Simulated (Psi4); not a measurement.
# Property calculation, with input and output: ZnBrCl

- system: ZnBrCl, SMILES [Cl][Zn][Br]
- method: PBE0/def2-TZVPP, RKS, dispersion D4 (Psi4 1.11)

The geometry was optimised with PBE0/def2-TZVP.

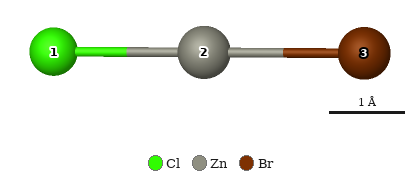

**Figure 1.** The structure (ball-and-stick view, seen at a tilt; atoms are numbered from 1 in the order of the input). Sticks mark near contacts. Bond lengths as drawn: Br–Zn 2.22 Å and Cl–Zn 2.09 Å.

**Input file (calc.in)**
```
memory 3.3 GB

molecule molecule1 {
  0 1
  Cl     1.281630     2.173960     0.958570
  Zn     0.623500     0.276840     0.387440
  Br    -0.077670    -1.739700    -0.220530
  units angstrom
  symmetry c1
}

set globals {
  basis                def2-TZVPP
  reference            rks
  scf_type             df
  dft_radial_points    99
  dft_spherical_points 590
}

e_tot, wfn = energy('pbe0-d4', return_wfn=True)
oeprop(wfn, 'DIPOLE', 'MULLIKEN_CHARGES', 'LOWDIN_CHARGES', 'WIBERG_LOWDIN_INDICES')
```

Run on 2 threads of Intel Xeon @ 2.50GHz (Skylake/Cascade Lake), 176 GiB of memory available, shared host.

Command:
```bash
psi4 -n 2 calc.in calc.out
```

**What the program printed**
```
Psi4 1.11 release

   => Loading Basis Set <=

    Name: DEF2-TZVPP
    Role: ORBITAL
    Keyword: BASIS

   => PBE0-D4(BJ,EEQ)ATM: Empirical Dispersion <=

        a1 =       0.400856
        a2 =       5.029288
       alp =      16.000000
        s6 =       1.000000
        s8 =       1.200655
        s9 =       1.000000
        ga =       3.000000
        gc =       2.000000
        wf =       6.000000

         ---------------------------------------------------------
                                   SCF
                              RKS Reference
                        2 Threads,   3147 MiB Core
         ---------------------------------------------------------

  ==> Geometry <==

    Molecular point group: c1
    Full point group: Cs

    Geometry (in Angstrom), charge = 0, multiplicity = 1:

       Center              X                  Y                   Z               Mass
    ------------   -----------------  -----------------  -----------------  -----------------
         CL           1.087286079112     2.430185184538     0.000000000000    34.968852682000
         ZN           0.235220103453     0.524306793526     0.000000000000    63.929142010000
         BR          -0.672322399768    -1.501542921099    -0.000000000000    78.918337600000

  Running in c1 symmetry.

  Rotational constants: A = 666264.82802  B =      0.03493  C =      0.03493 [cm^-1]
  Rotational constants: A = 19974117047.22994  B =   1047.25666  C =   1047.25660 [MHz]
  Nuclear repulsion =  452.672996820671187

  Charge       = 0
  Multiplicity = 1
  Electrons    = 82
  Nalpha       = 41
  Nbeta        = 41

  ==> Algorithm <==

  SCF Algorithm Type is DF.
  DIIS enabled.
  MOM disabled.
  Fractional occupation disabled.
  Guess Type is SAD.
  Energy threshold   = 1.00e-06
  Density threshold  = 1.00e-06
  Integral threshold = 1.00e-12

  ==> Primary Basis <==

  Basis Set: DEF2-TZVPP
    Blend: DEF2-TZVPP
    Number of shells: 48
    Number of basis functions: 154
    Number of Cartesian functions: 183
    Spherical Harmonics?: true
    Max angular momentum: 4

  ==> DFT Potential <==

   => LibXC <=

    Version 7.1.2

   => Composite Functional: PBE0-D4BJEEQATM <=

    PBE0-d4bjeeqatm Hyb-GGA Exchange-Correlation Functional

    Deriv               =              1
    GGA                 =           TRUE
    Meta                =          FALSE

    Exchange Hybrid     =           TRUE
    MP2 Hybrid          =          FALSE

   => Exchange Functionals <=

    0.7500   Perdew, Burke & Ernzerhof

   => Exact (HF) Exchange <=

    0.2500               HF

   => Correlation Functionals <=

    1.0000   Perdew, Burke & Ernzerhof

   => LibXC Density Thresholds  <==

    XC_HYB_GGA_XC_PBEH:  1.00E-15

   => Molecular Quadrature <=

    Radial Scheme          =       TREUTLER
    Pruning Scheme         =           NONE
    Nuclear Scheme         =       TREUTLER

    Blocking Scheme        =         OCTREE
    BS radius alpha        =              1
    Pruning alpha          =              1
    Radial Points          =             99
    Spherical Points       =            590
    Total Points           =         164798
    Total Blocks           =           1378
    Max Points             =            256
    Max Functions          =            135
    Weights Tolerance      =       1.00E-15

   => Loading Basis Set <=

    Name: (DEF2-TZVPP AUX)
    Role: JKFIT
    Keyword: DF_BASIS_SCF

  ==> Integral Setup <==

  DFHelper Memory: AOs need 0.116 GiB; user supplied 1.883 GiB.
  SCF_SUBTYPE=INCORE selected. In-core MEM_DF algorithm will be used.
  Using in-core AOs.

  ==> MemDFJK: Density-Fitted J/K Matrices <==

    J tasked:                   Yes
    K tasked:                   Yes
    wK tasked:                   No
    Memory [MiB]:              1928
    Algorithm:                 Core
    Schwarz Cutoff:           1E-12
    Mask sparsity (%):       9.2849
    Fitting Condition:        1E-10

   => Auxiliary Basis Set <=

  Basis Set: (DEF2-TZVPP AUX)
    Blend: DEF2-UNIVERSAL-JKFIT
    Number of shells: 156
    Number of basis functions: 658
    Number of Cartesian functions: 903
    Spherical Harmonics?: true
    Max angular momentum: 6

  Cached 100.0% of DFT collocation blocks in 0.422 [GiB].

  Minimum eigenvalue in the overlap matrix is 7.5906261642E-03.
  Reciprocal condition number of the overlap matrix is 1.9261124308E-03.
    Using symmetric orthogonalization.

  ==> Pre-Iterations <==

  SCF Guess: Superposition of Atomic Densities via on-the-fly atomic UHF (no occupation information).

   -------------------------
    Irrep   Nso     Nmo
   -------------------------
     A        154     154
   -------------------------
    Total     154     154
   -------------------------

  ==> Iterations <==

                           Total Energy        Delta E     RMS |[F,P]|

   @DF-RKS iter SAD: -4808.91580013808198   -4.80892e+03   0.00000e+00
   @DF-RKS iter   1: -4810.13980537140469   -1.22401e+00   2.87626e-02 ADIIS/DIIS
   @DF-RKS iter   2: -4762.80636701962794    4.73334e+01   6.17051e-02 ADIIS/DIIS
   @DF-RKS iter   3: -4812.84497855770496   -5.00386e+01   7.50375e-03 ADIIS/DIIS
   @DF-RKS iter   4: -4813.00019671200243   -1.55218e-01   4.57172e-03 ADIIS/DIIS
   @DF-RKS iter   5: -4813.18308301304296   -1.82886e-01   9.49180e-04 ADIIS/DIIS
   @DF-RKS iter   6: -4813.18758956239526   -4.50655e-03   1.11181e-04 ADIIS/DIIS
   @DF-RKS iter   7: -4813.18763911906535   -4.95567e-05   3.74696e-05 DIIS
   @DF-RKS iter   8: -4813.18765479796821   -1.56789e-05   9.91532e-06 DIIS
   @DF-RKS iter   9: -4813.18765537342006   -5.75452e-07   2.91953e-06 DIIS
   @DF-RKS iter  10: -4813.18765546739996   -9.39799e-08   7.06464e-07 DIIS
  Energy and wave function converged.

  ==> Post-Iterations <==

   Electrons on quadrature grid:
      Ntotal   =   81.9999984326 ; deviation = -1.567e-06

    Orbital Energies [Eh]
    ---------------------

    Doubly Occupied:

       1A   -483.263389     2A   -347.674588     3A   -101.698580
       4A    -62.663571     5A    -56.436097     6A    -56.434247
       7A    -56.434247     8A    -42.414369     9A    -37.355767
      10A    -37.355767    11A    -37.352980    12A     -9.524818
      13A     -8.782411    14A     -7.256231    15A     -7.251905
      16A     -7.251905    17A     -6.590046    18A     -6.583935
      19A     -6.583935    20A     -4.960896    21A     -3.336810
      22A     -3.336810    23A     -3.334041    24A     -2.676310
      25A     -2.674372    26A     -2.674372    27A     -2.669396
      28A     -2.669395    29A     -0.836227    30A     -0.793490
      31A     -0.592444    32A     -0.592444    33A     -0.590740
      34A     -0.589426    35A     -0.589426    36A     -0.409775
      37A     -0.374147    38A     -0.345362    39A     -0.345362
      40A     -0.321317    41A     -0.321317

    Virtual:

      42A     -0.062903    43A     -0.017068    44A     -0.017068
      45A      0.072512    46A      0.088312    47A      0.151634
      48A      0.151634    49A      0.194858    50A      0.194858
      51A      0.196360    52A      0.235983    53A      0.235984
      54A      0.241832    55A      0.284453    56A      0.284453
      57A      0.332107    58A      0.332107    59A      0.350778
      60A      0.393750    61A      0.393750    62A      0.459201
      63A      0.459985    64A      0.459985    65A      0.476751
      66A      0.476751    67A      0.602369    68A      0.626460
      69A      0.691271    70A      0.691271    71A      0.900436
      72A      1.034786    73A      1.110146    74A      1.110146
      75A      1.149445    76A      1.149446    77A      1.210024
      78A      1.352181    79A      1.352181    80A      1.447277
      81A      1.447277    82A      1.523970    83A      1.523971
      84A      1.528881    85A      1.528881    86A      1.558810
      87A      1.626071    88A      1.626071    89A      1.642040
      90A      1.645724    91A      1.645724    92A      1.750558
      93A      1.750558    94A      1.799199    95A      1.905545
      96A      1.905545    97A      1.947112    98A      2.086859
      99A      2.086859   100A      2.095264   101A      2.095264
     102A      2.214893   103A      2.214894   104A      2.238854
     105A      2.255321   106A      2.255321   107A      2.298121
     108A      2.298121   109A      2.482137   110A      2.883830
     111A      3.812437   112A      3.812437   113A      3.819223
     114A      3.819223   115A      3.880806   116A      3.888186
     117A      3.888186   118A      4.011753   119A      4.011754
     120A      4.100841   121A      4.100841   122A      4.183333
     123A      4.325307   124A      4.748212   125A      4.748212
     126A      4.879272   127A      4.879272   128A      5.483969
     129A      7.420721   130A      8.069207   131A      8.069217
     132A      8.160323   133A      8.160323   134A      8.235847
     135A     10.757410   136A     10.757410   137A     10.999037
     138A     14.196795   139A     14.196830   140A     14.199362
     141A     14.199362   142A     14.200525   143A     14.200542
     144A     14.202774   145A     14.202774   146A     14.213260
     147A     14.969374   148A     14.969374   149A     14.974597
     150A     14.974597   151A     14.998405   152A     14.998405
     153A     15.108201   154A     24.819041

    Final Occupation by Irrep:
              A
    DOCC [    41 ]
    NA   [    41 ]
    NB   [    41 ]

  @DF-RKS Final Energy: -4813.18765546739996

   => Energetics <=

    Nuclear Repulsion Energy =            452.6729968206711874
    One-Electron Energy =               -7603.4331065847554783
    Two-Electron Energy =                2481.0073468191285428
    DFT Exchange-Correlation Energy =    -143.4326949442187242
    Empirical Dispersion Energy =          -0.0021975782259284
    VV10 Nonlocal Energy =                  0.0000000000000000
    Total Energy =                      -4813.1876554673999635

Computation Completed

Properties will be evaluated at   0.000000,   0.000000,   0.000000 [a0]

Properties computed using the SCF density matrix

 Multipole Moments:

 ------------------------------------------------------------------------------------
     Multipole            Electronic (a.u.)      Nuclear  (a.u.)        Total (a.u.)
 ------------------------------------------------------------------------------------

 L = 1.  Multiply by 2.5417464519 to convert [e a0] to [Debye]
 Dipole X            :         -3.8430782            3.7968046           -0.0462737
 Dipole Y            :         -8.5874506            8.4817517           -0.1056989
 Dipole Z            :         -0.0000000            0.0000000           -0.0000000
 Magnitude           :                                                    0.1153841

 ------------------------------------------------------------------------------------

	total time  =          8 seconds =       0.13 minutes

Properties will be evaluated at   0.000000,   0.000000,   0.000000 [a0]
OEProp: No title given, name of density matrix used for the following properties is 'SCF density'

 Multipole Moments:

 ------------------------------------------------------------------------------------
     Multipole            Electronic (a.u.)      Nuclear  (a.u.)        Total (a.u.)
 ------------------------------------------------------------------------------------

 L = 1.  Multiply by 2.5417464519 to convert [e a0] to [Debye]
 Dipole X            :         -3.8430782            3.7968046           -0.0462737
 Dipole Y            :         -8.5874506            8.4817517           -0.1056989
 Dipole Z            :         -0.0000000            0.0000000           -0.0000000
 Magnitude           :                                                    0.1153841

 ------------------------------------------------------------------------------------
  Mulliken Charges: (a.u.)
   Center  Symbol    Alpha    Beta     Spin     Total
       1    CL     8.65822  8.65822  0.00000 -0.31643
       2    ZN    14.70464 14.70464  0.00000  0.59072
       3    BR    17.63714 17.63714  0.00000 -0.27428

   Total alpha = 41.00000, Total beta = 41.00000, Total charge = -0.00000

  Lowdin Charges: (a.u.)
   Center  Symbol    Alpha    Beta     Spin     Total
       1    CL     8.46654  8.46654  0.00000  0.06693
       2    ZN    15.08598 15.08598  0.00000 -0.17197
       3    BR    17.44748 17.44748  0.00000  0.10504

  Total alpha = 41.00000, Total beta = 41.00000, Total charge = -0.00000

  Wiberg Bond Indices using Orthogonal Lowdin Orbitals:

  Irrep: 1 Size: 3 x 3

                 1                   2                   3

    1     0.00000000000000     1.78330926475649     0.06103769499303
    2     1.78330926475649     0.00000000000000     1.83493896279883
    3     0.06103769499303     1.83493896279883     0.00000000000000

  Atomic Valences:

 #  #
 Irrep: 1
      1:    1.844346959749517
      2:    3.618248227555317
      3:    1.895976657791855

    Psi4 run time: 0:00:08.25
```

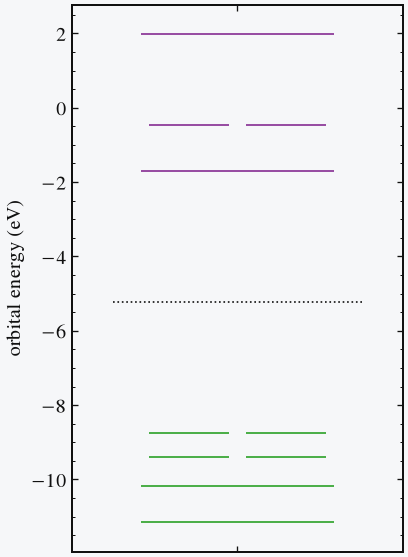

**Figure 2.** Orbital energies near the frontier; the dotted line parts filled from empty levels, and levels within 0.02 eV of each other stand side by side. Highest filled −8.74 eV, lowest empty −1.71 eV, 7.03 eV apart.

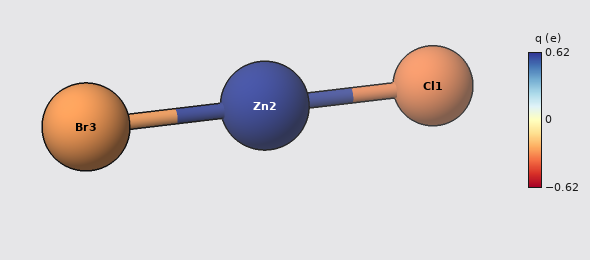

**Figure 3.** Mulliken charges, as the colour of each atom (ball-and-stick view, seen at an oblique angle; atoms are numbered from 1 in the order of the input). By element: Cl −0.32, Zn +0.59 and Br −0.27 e.

**Results in brief**

```json
{"quantity": "outcome", "value": "converged"}
{"quantity": "total energy", "value": "−4813.187655 hartree"}
{"quantity": "dispersion energy", "value": "−0.002198 hartree"}
{"quantity": "basis functions", "value": "154"}
{"quantity": "HOMO", "value": "−8.74 eV"}
{"quantity": "LUMO", "value": "−1.71 eV"}
{"quantity": "dipole moment", "value": "0.29 D"}
{"quantity": "wall time", "value": "9.9 s (CPU time 24 s)"}
{"quantity": "peak memory", "value": "0.86 GiB"}
```
